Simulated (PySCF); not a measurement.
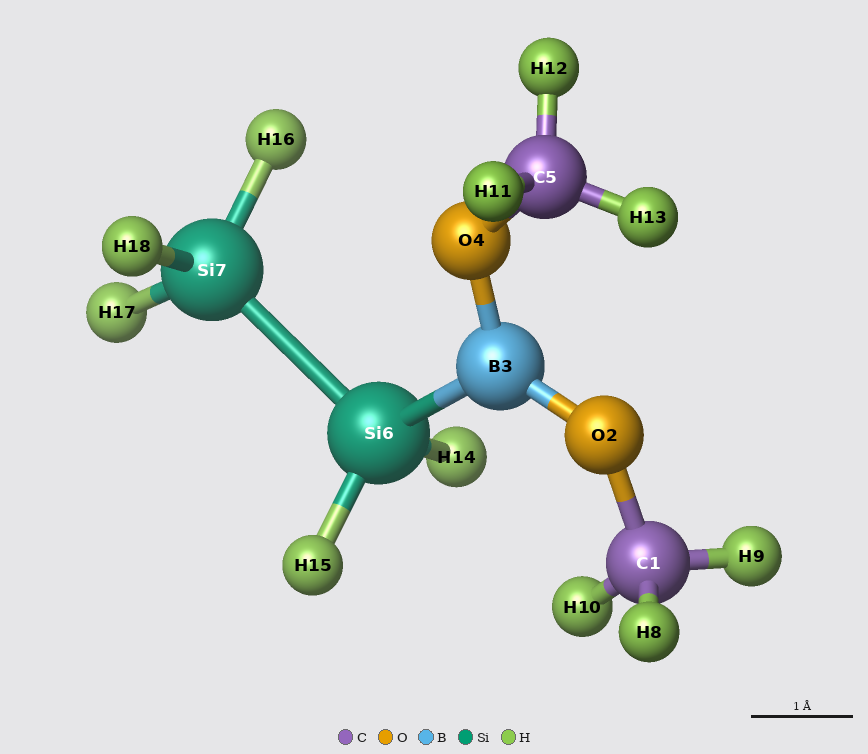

Numbered structure. The computed structure is the end point of a PBE0-D3(BJ)/def2-SVP optimisation. No frequency run is at hand to confirm it as a minimum.

Give these bond angles: O2–C1–H9, O2–B3–Si6, B3–Si6–Si7, B3–Si6–H14, B3–Si6–H15, O4–C5–H11, O4–C5–H12, Si6–Si7–H16, Si6–Si7–H17, Si6–Si7–H18, Si7–Si6–H14, Si7–Si6–H15.

```
      angle  degrees
   O2–C1–H9    109.8
  O2–B3–Si6    126.3
 B3–Si6–Si7    108.2
 B3–Si6–H14    111.8
 B3–Si6–H15    111.8
  O4–C5–H11    110.1
  O4–C5–H12    108.4
Si6–Si7–H16    110.1
Si6–Si7–H17    111.6
Si6–Si7–H18    110.1
Si7–Si6–H14    109.4
Si7–Si6–H15    109.4
```

Timing: the PBE0-D3(BJ)/def2-SVP geometry optimisation behind this (18 atoms in its input) needed 3.6 min of wall time on one thread (processor not recorded).
